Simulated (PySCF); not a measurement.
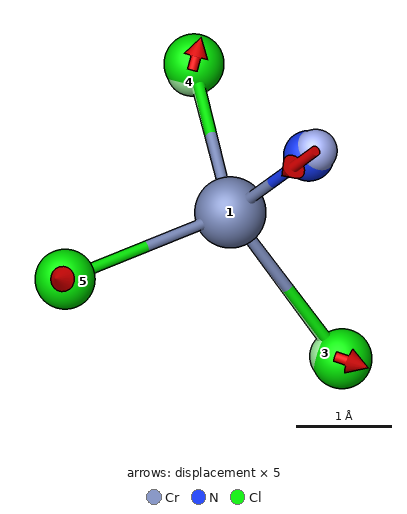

A relaxation of CrNCl$_{3}$. The starting structure is drawn faded, the final one solid; red arrows show the displacements, magnified 5 times. The two geometries are superimposed by the best rigid fit.

A ball-and-stick model, seen at a tilt.

The start comes from GFN2-xTB.

Method: PySCF 2.14.0, density-fitted response routines, PBE0-D3(BJ)/def2-SVP geometry optimisation, gas phase. 

Atoms of which element are displaced furthest, and by how much?

Answer. Nitrogen: up to 0.13 Å, against 0.08 Å for chlorine.

Describe the change and its energy.

Answer. The N atom moves most after the best rigid fit: 0.13 Å. Largest moves by element: N 0.13 Å, Cl 0.08 Å, Cr 0.01 Å. Some distances before and after: Cr–N 1.619 → 1.475 Å, Cl–Cr 2.050 → 2.106 Å. The energy falls by 0.630 eV in 10 geometry steps. Largest force component: 7.4 eV/Å at the start, 0.025 eV/Å at the end. The run took about 40 core-seconds on a shared host.
